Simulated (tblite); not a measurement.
# Run report: SiH₂F (charge −1), geometry relaxation

SiH₂F, charge −1, computed with GFN2-xTB geometry optimisation, gas phase (tblite 0.8.0).

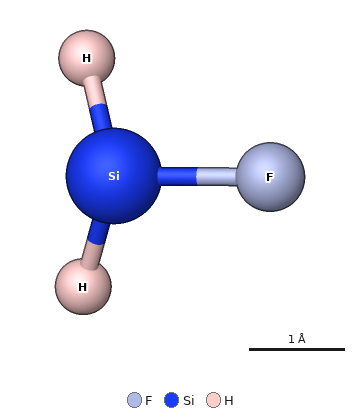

*The input geometry (ball-and-stick view, seen at a tilt).*

Bond lengths as drawn: F–Si 1.70 Å and H–Si 1.45 to 1.48 Å.

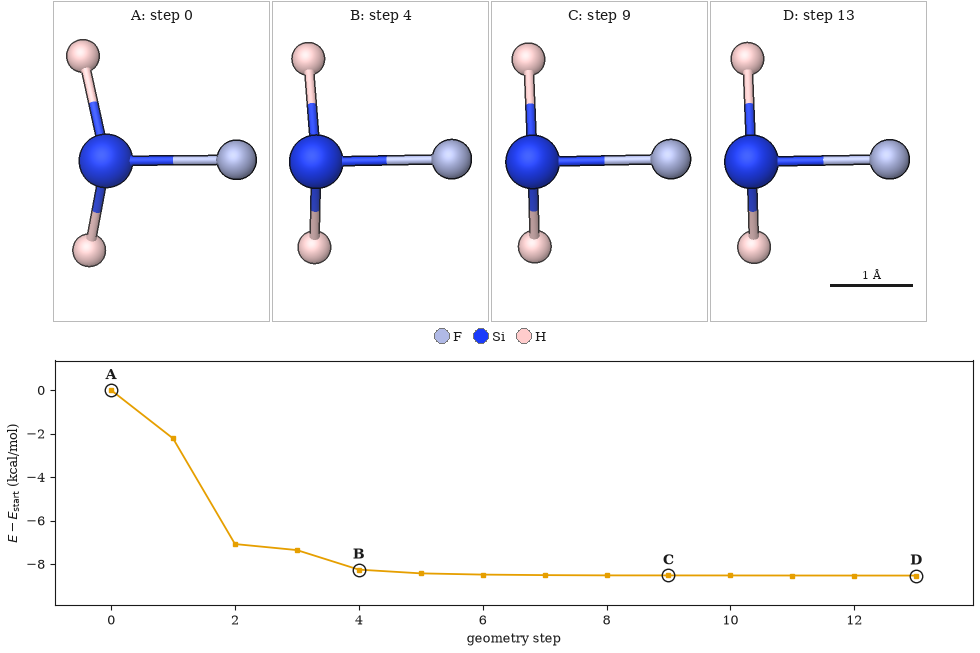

*Frames of the relaxation (ball-and-stick view, seen at a tilt) above the curves, on which the letters mark them (steps are counted from 0).*

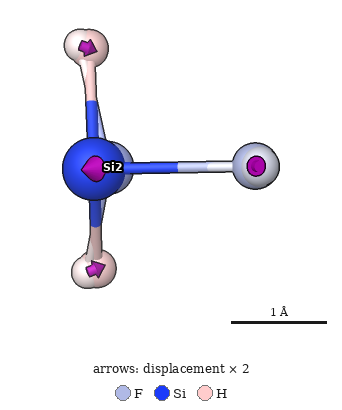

*Start (faint) and end (solid) with the displacements as pink arrows, magnified 2 times (ball-and-stick view, seen at a tilt). The two geometries are laid on each other by the best rigid fit.*

The largest move after the best rigid fit is that of Si2, 0.22 Å. By element the largest moves are Si 0.22 Å, F 0.13 Å, H 0.11 Å. Among the contacts that change: Si2–H3 1.452 → 1.529 Å, Si2–H4 1.478 → 1.528 Å, F1–Si2 1.700 → 1.722 Å. Among the angles that change: F1–Si2–H3 110.4° → 96.1°, F1–Si2–H4 108.7° → 96.1°, H3–Si2–H4 110.3° → 99.4°. Over 13 geometry steps the energy falls by 8.53 kcal/mol. Largest force component: 2.3 eV/Å at the start, 0.007 eV/Å at the end. (Atoms are counted from 1 in the order of the input.)

The input that produced these results follows, with the program's output.

**The input**
```
{"job": {"kind": "relax", "xc": "GFN2-xTB", "basis": "xTB"}, "charge": -1, "multiplicity": 1}
F      1.542500    -0.218000    -0.121300
Si    -0.071300     0.002600     0.365100
H     -0.902400    -1.076800    -0.136000
H     -0.548300     1.301700    -0.153500
```

The first line tells a small driver script what to run in tblite; the rest is the geometry in Å.

Launch command:
```bash
OMP_NUM_THREADS=1 python <driver script> task.json out
```

**Output**
```
step      E/eV     max force
  0    -207.75643    2.339
  1    -207.85280    1.933
  2    -208.06342    0.706
  3    -208.07547    0.617
  4    -208.11445    0.552
  5    -208.12192    0.240
  6    -208.12437    0.168
  7    -208.12541    0.104
  8    -208.12593    0.034
  9    -208.12600    0.033
 10    -208.12608    0.028
 11    -208.12618    0.023
 12    -208.12626    0.020
 13    -208.12629    0.008
```

**Trajectory as extended XYZ (Å, eV, eV/Å), 14 frames, from step=0 to step=13**
```
4
Properties=species:S:1:pos:R:3:forces:R:3 step=0 energy=-207.75643
F     1.5425   -0.2180   -0.1213   -0.0470  -0.0220  -0.7000
Si   -0.0713    0.0026    0.3651   -0.0900   0.3780   2.3060
H    -0.9024   -1.0768   -0.1360   -0.0270  -0.3330  -0.8920
H    -0.5483    1.3017   -0.1535    0.1640  -0.0230  -0.7140
4
Properties=species:S:1:pos:R:3:forces:R:3 step=1 energy=-207.85280
F     1.5418   -0.2183   -0.1313   -0.2190   0.0090  -0.5770
Si   -0.0726    0.0080    0.3980   -0.0590   0.1740   1.9240
H    -0.9028   -1.0816   -0.1487    0.1130  -0.1110  -0.7170
H    -0.5459    1.3014   -0.1637    0.1650  -0.0720  -0.6300
4
Properties=species:S:1:pos:R:3:forces:R:3 step=2 energy=-208.06342
F     1.5241   -0.2178   -0.1815   -0.6910   0.1080   0.0950
Si   -0.0778    0.0242    0.5653    0.1400  -0.1160  -0.1820
H    -0.8940   -1.0924   -0.2112    0.3480   0.3670   0.0720
H    -0.5318    1.2955   -0.2182    0.2020  -0.3580   0.0150
4
Properties=species:S:1:pos:R:3:forces:R:3 step=3 energy=-208.07547
F     1.5157   -0.2164   -0.1792   -0.6080   0.0920   0.0470
Si   -0.0759    0.0227    0.5591    0.0900  -0.1020  -0.0730
H    -0.8900   -1.0878   -0.2090    0.3270   0.3280   0.0390
H    -0.5294    1.2910   -0.2167    0.1910  -0.3180  -0.0140
4
Properties=species:S:1:pos:R:3:forces:R:3 step=4 energy=-208.11445
F     1.4464   -0.2059   -0.1750    0.2160  -0.0450  -0.2490
Si   -0.0646    0.0148    0.5561   -0.3970   0.0480   0.3800
H    -0.8543   -1.0533   -0.2073    0.1070   0.0100  -0.0620
H    -0.5070    1.2540   -0.2195    0.0740  -0.0130  -0.0690
4
Properties=species:S:1:pos:R:3:forces:R:3 step=5 energy=-208.12192
F     1.4491   -0.2066   -0.1818    0.0280  -0.0150  -0.1040
Si   -0.0696    0.0169    0.5737   -0.2290   0.0060   0.0720
H    -0.8534   -1.0550   -0.2131    0.1260   0.0620   0.0250
H    -0.5056    1.2542   -0.2245    0.0760  -0.0530   0.0070
4
Properties=species:S:1:pos:R:3:forces:R:3 step=6 energy=-208.12437
F     1.4414   -0.2058   -0.1866    0.0290  -0.0150  -0.0470
Si   -0.0740    0.0172    0.5842   -0.1620   0.0040  -0.0450
H    -0.8463   -1.0504   -0.2158    0.0850   0.0320   0.0530
H    -0.5007    1.2486   -0.2276    0.0480  -0.0220   0.0400
4
Properties=species:S:1:pos:R:3:forces:R:3 step=7 energy=-208.12541
F     1.4389   -0.2057   -0.1889    0.0120  -0.0130  -0.0170
Si   -0.0789    0.0172    0.5860   -0.0870   0.0060  -0.0570
H    -0.8417   -1.0477   -0.2152    0.0490   0.0010   0.0390
H    -0.4978    1.2458   -0.2275    0.0260   0.0060   0.0350
4
Properties=species:S:1:pos:R:3:forces:R:3 step=8 energy=-208.12593
F     1.4387   -0.2061   -0.1901   -0.0140  -0.0090   0.0010
Si   -0.0838    0.0172    0.5838   -0.0100   0.0090  -0.0210
H    -0.8384   -1.0463   -0.2133    0.0160  -0.0290   0.0080
H    -0.4960    1.2448   -0.2261    0.0080   0.0300   0.0120
4
Properties=species:S:1:pos:R:3:forces:R:3 step=9 energy=-208.12600
F     1.4392   -0.2064   -0.1900   -0.0210  -0.0080   0.0010
Si   -0.0846    0.0173    0.5824    0.0010   0.0080  -0.0050
H    -0.8382   -1.0469   -0.2127    0.0130  -0.0300  -0.0010
H    -0.4960    1.2455   -0.2254    0.0060   0.0290   0.0040
4
Properties=species:S:1:pos:R:3:forces:R:3 step=10 energy=-208.12608
F     1.4394   -0.2068   -0.1899   -0.0240  -0.0060  -0.0010
Si   -0.0853    0.0176    0.5810    0.0080   0.0060   0.0100
H    -0.8378   -1.0482   -0.2121    0.0110  -0.0250  -0.0070
H    -0.4958    1.2470   -0.2247    0.0050   0.0250  -0.0030
4
Properties=species:S:1:pos:R:3:forces:R:3 step=11 energy=-208.12618
F     1.4385   -0.2076   -0.1900   -0.0210  -0.0030  -0.0020
Si   -0.0862    0.0182    0.5799    0.0100   0.0010   0.0210
H    -0.8366   -1.0504   -0.2117    0.0080  -0.0150  -0.0100
H    -0.4953    1.2493   -0.2240    0.0030   0.0170  -0.0080
4
Properties=species:S:1:pos:R:3:forces:R:3 step=12 energy=-208.12626
F     1.4365   -0.2083   -0.1903   -0.0110  -0.0010  -0.0020
Si   -0.0869    0.0189    0.5800    0.0070  -0.0030   0.0180
H    -0.8347   -1.0527   -0.2117    0.0040  -0.0030  -0.0070
H    -0.4943    1.2516   -0.2237    0.0000   0.0070  -0.0090
4
Properties=species:S:1:pos:R:3:forces:R:3 step=13 energy=-208.12629
F     1.4350   -0.2085   -0.1907   -0.0020  -0.0010  -0.0010
Si   -0.0871    0.0191    0.5809    0.0020  -0.0030   0.0070
H    -0.8337   -1.0534   -0.2120    0.0010   0.0020  -0.0020
H    -0.4938    1.2524   -0.2239   -0.0020   0.0020  -0.0040
```

**Results in brief**

```csv
quantity,value
outcome,converged
total energy,−208.1263 eV
hardware,"1 CPU thread, shared host"
peak memory,0.19 GiB
```

Time and hardware: the GFN2-xTB geometry optimisation behind this (4 atoms in its input) took 0.03 s of wall time on one thread of Intel Xeon 6975P-C. The machine was shared, so the time is rough.
